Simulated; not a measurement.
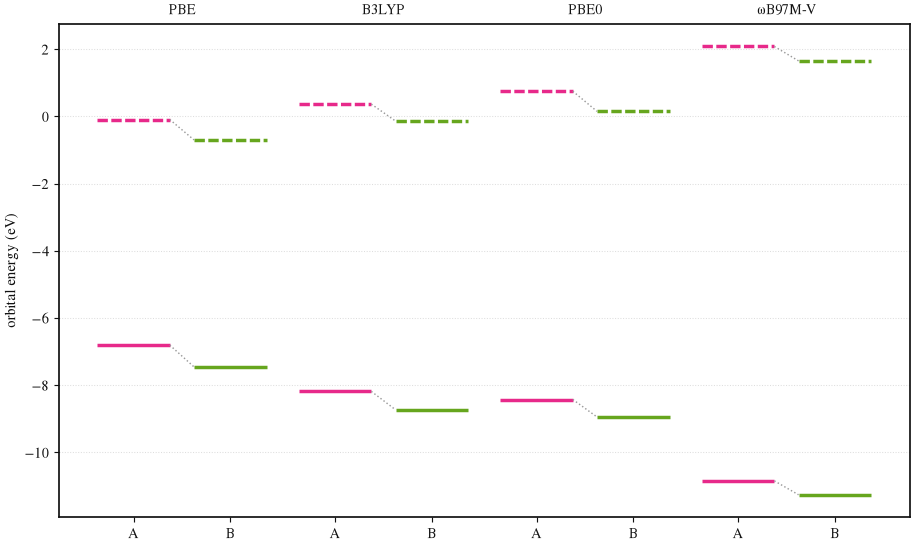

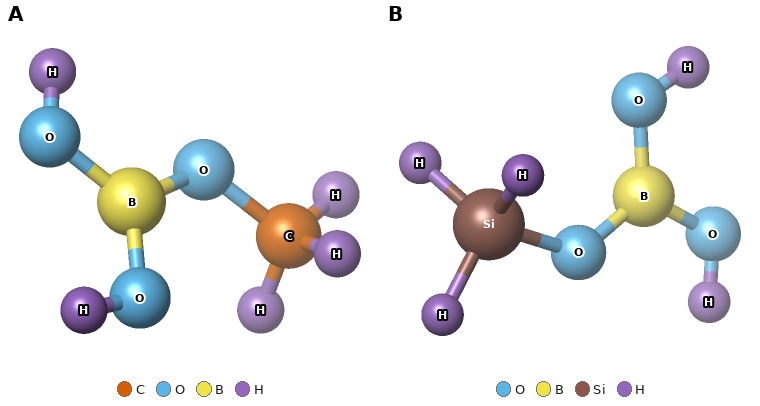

One change: A, CH₅BO₃ (SMILES COB(O)O), becomes B, BSiH₅O₃ (SMILES OB(O)O[SiH3]). CH₃ on O is replaced by SiH₃. HOMO (solid) and LUMO (dashed) computed in def2-TZVPP at PBE0-D4/def2-TZVP geometries, both minima by their frequencies, gas phase. Empty levels above zero depend strongly on the basis.

Q: What does the change do to HOMO and LUMO?

A: PBE: the HOMO falls by 0.65 eV, the LUMO falls by 0.61 eV, and the separation goes from 6.71 to 6.75 eV. B3LYP: the HOMO falls by 0.55 eV, the LUMO falls by 0.50 eV, and the separation goes from 8.55 to 8.59 eV. PBE0: the HOMO falls by 0.52 eV, the LUMO falls by 0.60 eV, and the separation goes from 9.17 to 9.09 eV. ωB97M-V: the HOMO falls by 0.41 eV, the LUMO falls by 0.43 eV, and the separation goes from 12.93 to 12.91 eV.

Q: Do the functionals agree on the effect?

A: They agree on the direction for both levels; the HOMO shift lies between −0.65 and −0.41 eV and the LUMO shift between −0.61 and −0.43 eV, while the separations themselves differ by up to 6.2 eV between functionals.

Known limits of this run: one conformer of each flexible molecule.
